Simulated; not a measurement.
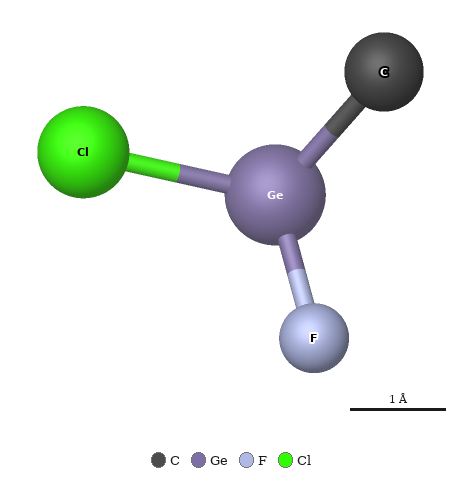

**Figure 1.** The structure as given in the input (ball-and-stick view, seen on its broad side). Sticks mark near contacts. Bond lengths as drawn: Cl–Ge 2.13 Å, C–Ge 1.93 Å and F–Ge 1.73 Å.

Geometry relaxation, with input and output: CClFGe

System: CClFGe.
Method: r2SCAN/def2-SVP, RKS.

Figures and captions count atoms from 1; the log counts them from 0 in places.

Input:
```yaml
crystal:
  periodic: [false, false, false]
  atoms:
    - {symbol: C, position_ang: [0.647700, -0.755000, 0.707300]}
    - {symbol: Ge, position_ang: [-0.063200, 0.127200, -0.853400]}
    - {symbol: F, position_ang: [-1.722100, -0.343000, -0.913400]}
    - {symbol: Cl, position_ang: [0.017500, 2.230100, -0.539000]}
basis:
  gaussian:
    orbitals: def2-SVP
hamiltonian:
  xc: r2scan
relax: {}
```

Machine: 1 thread of Arm Neoverse V1, 24 GiB of memory available, shared host.

Launched with:
```bash
dft run molecule.yaml --threads 1 --pin off --max-ram 3480MiB --events-out events.jsonl --progress --plain --runs-dir runs
```

What the program printed:
```
The last accepted step is kept in runs//last_step.txt (removed where the run ends without a failure and the disk answers)
Functional definition: r2SCAN
  name "r2SCAN"
  parameter k0 = 0.174
  parameter k1 = 0.065
  parameter a1 = 4.9479
  exchange = r2scan_x(k0 = k0, k1 = k1, a1 = a1)
  correlation = r2scan_c
852 factors; their error is unknown
mean field evaluation 1: about -72768.6316 eV, gradient 4.4e1 eV
mean field evaluation 2: about -72745.2733 eV, gradient 9.9e1 eV
mean field evaluation 4: about -72772.6190 eV, gradient 1.2e1 eV
mean field evaluation 8: about -72773.1979 eV, gradient 4.7e-2 eV
mean field evaluation 16: about -72773.1370 eV, gradient 5.1e-5 eV
mean field evaluation 32: about -72772.7425 eV, gradient 1.7e0 eV
mean field -72773.13699365 eV, -2674.3634571129 hartree, gradient 5.1e-5 eV, S^2 0.000000; 4 other end points of the search recorded, 0 dependent functions left out
the calculation of the forces begins
reference -72773.13700047 eV, -2674.3634573633 hartree; 32, 32 occupied and 46, 46 virtual orbitals, 852 factors
relax step   1: F+E_penalty+E_count = -72773.13699365 eV  Δ(F+E_penalty+E_count) = +0.000e0 eV  max|allowed force component| = 1.152e0 eV/Å  Δτ_max = 0.0000 Å  (84 SCF iters, accepted)
these checks for a lower state are left out or cut short: starts, cluster_reference, orbital_swaps, neighbouring_geometries, increment
852 factors; their error is unknown
mean field -72773.38923876 eV, -2674.3727269496 hartree, gradient 1.5e-5 eV, S^2 0.000000; 0 other end points of the search recorded, 0 dependent functions left out
the calculation of the forces begins
reference -72773.38924564 eV, -2674.3727272023 hartree; 32, 32 occupied and 46, 46 virtual orbitals, 852 factors
relax step   2: F+E_penalty+E_count = -72773.38923876 eV  Δ(F+E_penalty+E_count) = -2.522e-1 eV  max|allowed force component| = 1.073e0 eV/Å  Δτ_max = 0.1959 Å  (39 SCF iters, accepted)
these checks for a lower state are left out or cut short: starts, cluster_reference, orbital_swaps, neighbouring_geometries, increment
852 factors; their error is unknown
mean field -72773.56293087 eV, -2674.3791100169 hartree, gradient 2.5e-5 eV, S^2 0.000000; 0 other end points of the search recorded, 0 dependent functions left out
the calculation of the forces begins
reference -72773.56293768 eV, -2674.3791102671 hartree; 32, 32 occupied and 46, 46 virtual orbitals, 852 factors
relax step   3: F+E_penalty+E_count = -72773.56293087 eV  Δ(F+E_penalty+E_count) = -1.737e-1 eV  max|allowed force component| = 4.059e-1 eV/Å  Δτ_max = 0.2000 Å  (36 SCF iters, accepted)
these checks for a lower state are left out or cut short: starts, cluster_reference, orbital_swaps, neighbouring_geometries, increment
852 factors; their error is unknown
mean field -72773.58789211 eV, -2674.3800273255 hartree, gradient 1.7e-5 eV, S^2 0.000000; 0 other end points of the search recorded, 0 dependent functions left out
the calculation of the forces begins
reference -72773.58789892 eV, -2674.3800275757 hartree; 32, 32 occupied and 46, 46 virtual orbitals, 852 factors
relax step   4: F+E_penalty+E_count = -72773.58789211 eV  Δ(F+E_penalty+E_count) = -2.496e-2 eV  max|allowed force component| = 4.986e-1 eV/Å  Δτ_max = 0.1633 Å  (36 SCF iters, accepted)
these checks for a lower state are left out or cut short: starts, cluster_reference, orbital_swaps, neighbouring_geometries, increment
852 factors; their error is unknown
mean field evaluation 64: about -72773.5955 eV, gradient 2.2e-5 eV
mean field -72773.59553881 eV, -2674.3803083366 hartree, gradient 2.2e-5 eV, S^2 0.000000; 0 other end points of the search recorded, 0 dependent functions left out
the calculation of the forces begins
reference -72773.59554563 eV, -2674.3803085873 hartree; 32, 32 occupied and 46, 46 virtual orbitals, 852 factors
relax step   5: F+E_penalty+E_count = -72773.59553881 eV  Δ(F+E_penalty+E_count) = -7.647e-3 eV  max|allowed force component| = 1.007e-2 eV/Å  Δτ_max = 0.0258 Å  (32 SCF iters, accepted)
these checks for a lower state are left out or cut short: starts, cluster_reference, orbital_swaps, neighbouring_geometries, increment
852 factors; their error is unknown
mean field -72773.59558319 eV, -2674.3803099673 hartree, gradient 1.4e-5 eV, S^2 0.000000; 0 other end points of the search recorded, 0 dependent functions left out
the calculation of the forces begins
reference -72773.59559001 eV, -2674.3803102180 hartree; 32, 32 occupied and 46, 46 virtual orbitals, 852 factors
relax step   6: F+E_penalty+E_count = -72773.59558319 eV  Δ(F+E_penalty+E_count) = -4.437e-5 eV  max|allowed force component| = 4.835e-3 eV/Å  Δτ_max = 0.0046 Å  (33 SCF iters, accepted)
852 factors; their error is unknown
mean field evaluation 96: about -72773.3060 eV, gradient 3.2e0 eV
```

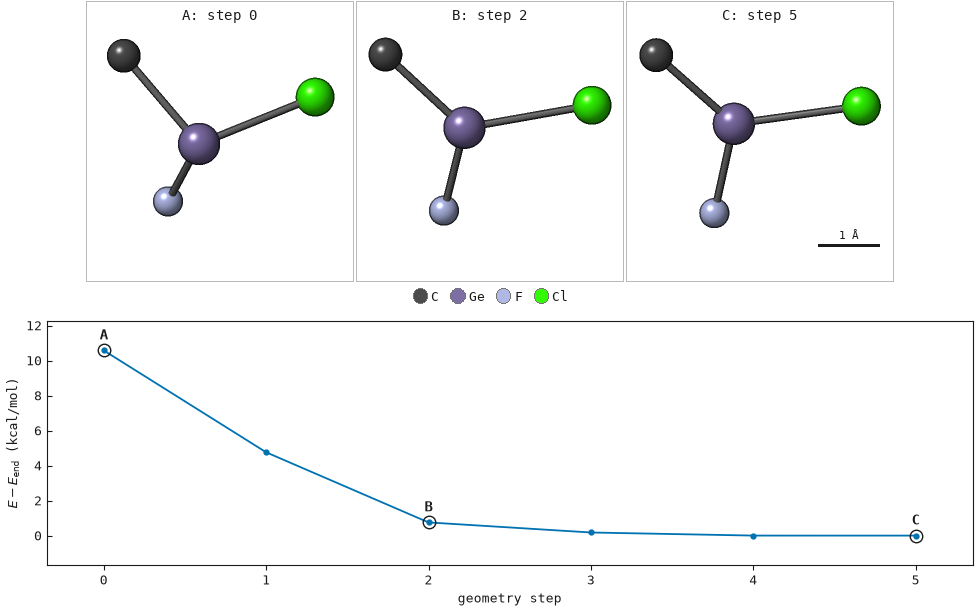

**Figure 2.** Frames of the relaxation (ball-and-stick view, seen at an oblique angle) above the curves, on which the letters mark them (the first geometry is step 0 here and step 1 in the log).

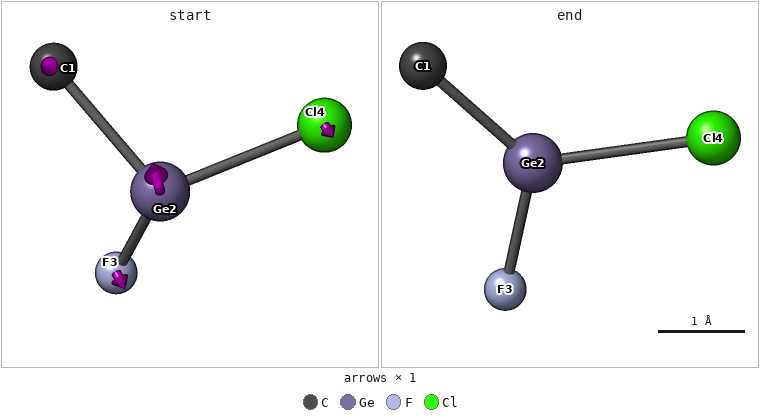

**Figure 3.** Before (left) and after (right) the relaxation, at one scale (ball-and-stick view, seen at an oblique angle). The pink arrows give the displacements, at true length. The largest move after the best rigid fit is that of Ge2, 0.54 Å. Largest moves by element: Ge 0.54 Å, C 0.27 Å, F 0.24 Å, Cl 0.20 Å. Distances before and after: C1–Ge2 1.929 → 1.871 Å, Ge2–Cl4 2.128 → 2.141 Å, Ge2–F3 1.725 → 1.735 Å. Among the angles that change: C1–Ge2–F3 104.9° → 125.5°, C1–Ge2–Cl4 108.6° → 126.2°. The energy falls by 10.6 kcal/mol in 5 geometry steps. The largest force component goes from 1.2 to 0.0048 eV/Å. (Atoms are counted from 1 in the order of the input.)

```
mean field -72773.59558319 eV, -2674.3803099673 hartree, gradient 1.4e-5 eV, S^2 0.000000; 4 other end points of the search recorded, 0 dependent functions left out
the calculation of the forces begins
reference -72773.59559001 eV, -2674.3803102180 hartree; 32, 32 occupied and 46, 46 virtual orbitals, 852 factors
Total energy: -72773.59559001 eV, -2674.3803102180 hartree
Atom 0 at     0.858598    -0.917849     0.638885 Å, force     0.001370     0.001791     0.000393 eV/Å
Atom 1 at    -0.267537     0.193971    -0.359579 Å, force     0.001552     0.001649     0.000515 eV/Å
Atom 2 at    -1.732357    -0.299433    -1.146729 Å, force    -0.004835    -0.002187    -0.002442 eV/Å
Atom 3 at     0.021196     2.282611    -0.731077 Å, force     0.001913    -0.001253     0.001535 eV/Å
Dipole moment:    -0.017591     0.153216    -0.051363 e Å
```

Trajectory as extended XYZ (Å, eV, eV/Å), 6 frames, from step=1 to step=6:
```
4
Properties=species:S:1:pos:R:3:forces:R:3 step=1 energy=-72773.13699
C     0.6477   -0.7550    0.7073    0.2938  -0.0720  -0.4142
Ge   -0.0632    0.1272   -0.8534    0.3157  -0.4813   1.1524
F    -1.7221   -0.3430   -0.9134   -0.6797  -0.1233  -0.5032
Cl    0.0175    2.2301   -0.5390    0.0702   0.6767  -0.2350
4
Properties=species:S:1:pos:R:3:forces:R:3 step=2 energy=-72773.38924
C     0.7459   -0.8829    0.7165   -0.2137   0.4150  -0.7634
Ge   -0.1200    0.1646   -0.6697   -0.2727  -0.3027   1.0731
F    -1.7671   -0.3590   -1.0124    0.5535   0.3106  -0.1210
Cl    0.0211    2.3366   -0.6329   -0.0672  -0.4229  -0.1887
4
Properties=species:S:1:pos:R:3:forces:R:3 step=3 energy=-72773.56293
C     0.8165   -0.9178    0.6800    0.0881  -0.0390  -0.0606
Ge   -0.1809    0.1652   -0.4792   -0.4059   0.2608   0.0863
F    -1.7478   -0.2912   -1.0956    0.2695   0.0218   0.0057
Cl   -0.0079    2.3032   -0.7037    0.0483  -0.2435  -0.0314
4
Properties=species:S:1:pos:R:3:forces:R:3 step=4 energy=-72773.58789
C     0.8433   -0.9231    0.6272   -0.0710   0.0930  -0.0575
Ge   -0.2736    0.2206   -0.3567    0.2041  -0.4986   0.2372
F    -1.7195   -0.3222   -1.1378   -0.1339   0.0408  -0.0875
Cl    0.0297    2.2840   -0.7312    0.0008   0.3648  -0.0922
4
Properties=species:S:1:pos:R:3:forces:R:3 step=5 energy=-72773.59554
C     0.8562   -0.9216    0.6381    0.0071  -0.0010   0.0052
Ge   -0.2655    0.1961   -0.3582   -0.0101   0.0039  -0.0086
F    -1.7298   -0.2998   -1.1453   -0.0009  -0.0014   0.0003
Cl    0.0190    2.2846   -0.7331    0.0038  -0.0015   0.0032
4
Properties=species:S:1:pos:R:3:forces:R:3 step=6 energy=-72773.59558
C     0.8586   -0.9178    0.6389    0.0014   0.0018   0.0004
Ge   -0.2675    0.1940   -0.3596    0.0016   0.0016   0.0005
F    -1.7324   -0.2994   -1.1467   -0.0048  -0.0022  -0.0024
Cl    0.0212    2.2826   -0.7311    0.0019  -0.0013   0.0015
```

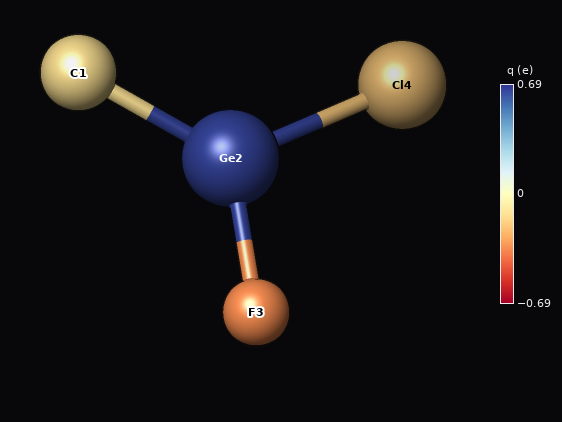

**Figure 4.** Mulliken charges, as the colour of each atom (ball-and-stick view, seen at a tilt; atoms are numbered from 1 in the order of the input). By element: C −0.12, Ge +0.66, F −0.34 and Cl −0.19 e.

Results in brief:

- outcome: converged
- total energy: −2674.380310 hartree
- basis functions: 78
- largest force: 0.006 eV/Å
- SCF solution under orbital rotations: stable
- dipole moment: 0.78 D
- wall time: 41 s
- peak memory: 0.15 GiB
